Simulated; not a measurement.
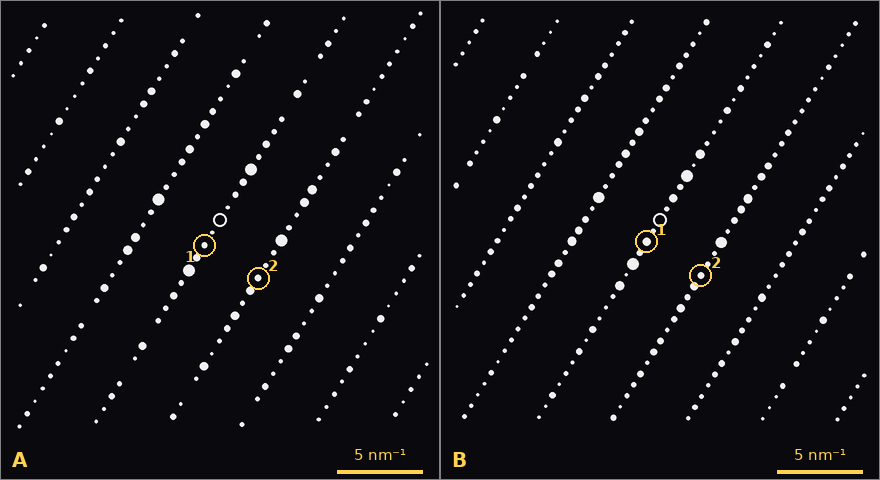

Kinematic electron diffraction patterns (200 kV, B = 0.5 Å², same scale) along [010] of the run's own cell, for the start and the end of one relaxation of Ga2O with DFT PBE, scalar-relativistic, plane waves, PAW. k mesh 12×12×4. The start is a generated model structure, and the relaxation ends in the nearest stationary point of its symmetry, not necessarily the ground state. Spot 1 is 0 0 -2 and spot 2 is -1 0 -2 in both.

Start structure:

```
CELL_PARAMETERS angstrom
3.10754 0.00000 0.00000
-1.55377 2.69121 0.00000
0.00000 0.00000 11.44907
ATOMIC_POSITIONS crystal
Ga 0.00000 0.00000 0.38883
Ga 0.00000 0.00000 0.61117
Ga 0.66667 0.33333 0.09879
Ga 0.33333 0.66667 0.90121
O 0.66667 0.33333 0.31713
O 0.33333 0.66667 0.68287
```

### Which pattern belongs to the start structure, and which to the relaxed one?

A is the start: its cell gives d(1) = 5.725 Å, d(2) = 2.435 Å and an angle of 64.8°. B is the relaxed structure, with d(1) = 6.583 Å (+15.0 %), d(2) = 2.458 Å (+0.9 %) and 68.1°.

### Name reflections whose intensity changes strongly on relaxation.

1 0 11, 0 0 12, 1 0 -10 come into sight; 1 0 8 goes from 0.044 to 9.1 % of the strongest spot; 1 0 -7 goes from 1.5 to 19 % of the strongest spot; 2 0 7 goes from 0.82 to 8.1 % of the strongest spot.

### Summarise the relaxation behind the change.

The volume changed by +11.5 % to 17.79 Å³ an atom; with the mean shift removed, the atoms moved by up to 0.37 Å relative to the cell; the space group stayed P-3m1 (No. 164); the free energy fell by 16 meV an atom. Relaxed cell: a = 3.060 Å, b = 3.060 Å, c = 13.166 Å, α = 90.00°, β = 90.00°, γ = 120.00°.

A run of the PBE cell relaxation behind this (6 atoms in its input) needed 2 min on 2 threads of Intel Xeon 6975P-C (Granite Rapids), with a peak memory of 0.57 GiB. Command: `dft run input.yaml --threads 2 --pin off --max-ram 6144MiB --backend cpu --events-out ev --progress --plain --runs-dir out`. The host was shared, and the program was a development build.
